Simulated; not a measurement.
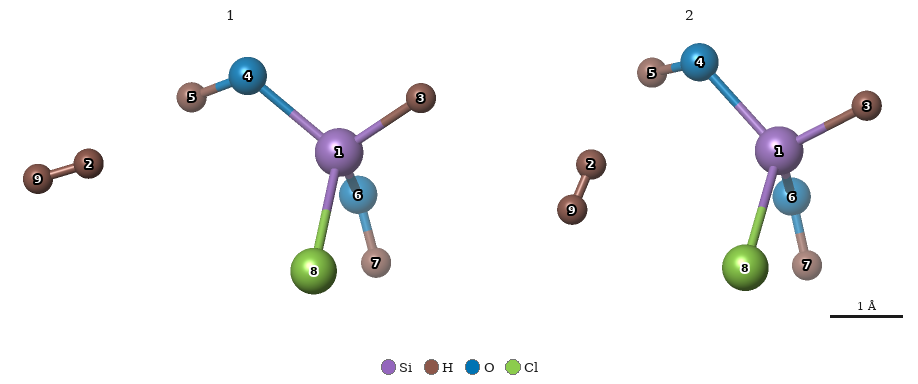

Two geometries of SiH$_{5}$O$_{2}$Cl, drawn at one scale. One is the start of a relaxation, the other its converged end. Style: ball-and-stick. Shown at a tilt.

The calculation used RKS PBE-D4/6-31G*. (no spin polarisation; force threshold 0.03 eV/Å; at most 50 steps)

Which one is relaxed?

Structure 1 is the relaxed one. The run was meant to prepare an end point of a later path (reaction) calculation, from a guessed geometry; whether the relaxed structure still is that end point isn't judged here. After 12 accepted moves (15 points after the start) the energy has fallen by 32.1 kJ/mol. The largest force component goes from 1.5 to 0.013 eV/Å. The line search rejected the trial steps at points 7, 10, 12 of the run, counted from 0. The forces were under the threshold at step 11 (counted from 0), but the run went on from there. H9 moves most after the best rigid fit: 1.13 Å. Largest moves by element: H 1.13 Å, Cl 0.41 Å, O 0.37 Å, Si 0.29 Å. Near-neighbour distances that change, for instance: H2–H9 0.709 → 0.752 Å, Si1–Cl8 2.117 → 2.091 Å, Si1–H3 1.490 → 1.484 Å. Bond angles that change, for instance: O4–Si1–Cl8 118.0° → 112.5°, O4–Si1–O6 106.4° → 109.8°, H3–Si1–Cl8 105.3° → 107.4°.

The PBE-D4/6-31G* relaxation behind this (9 atoms in its input) took 43 s (wall time) on one thread of Arm Neoverse V1, with a peak memory of 0.12 GiB. Launch command: `dft run input.yaml --threads 1 --pin off --max-ram 2048MiB --backend cpu --events-out ev --progress --plain --runs-dir out`. The host was shared, so the time is rough. The program was a development build.
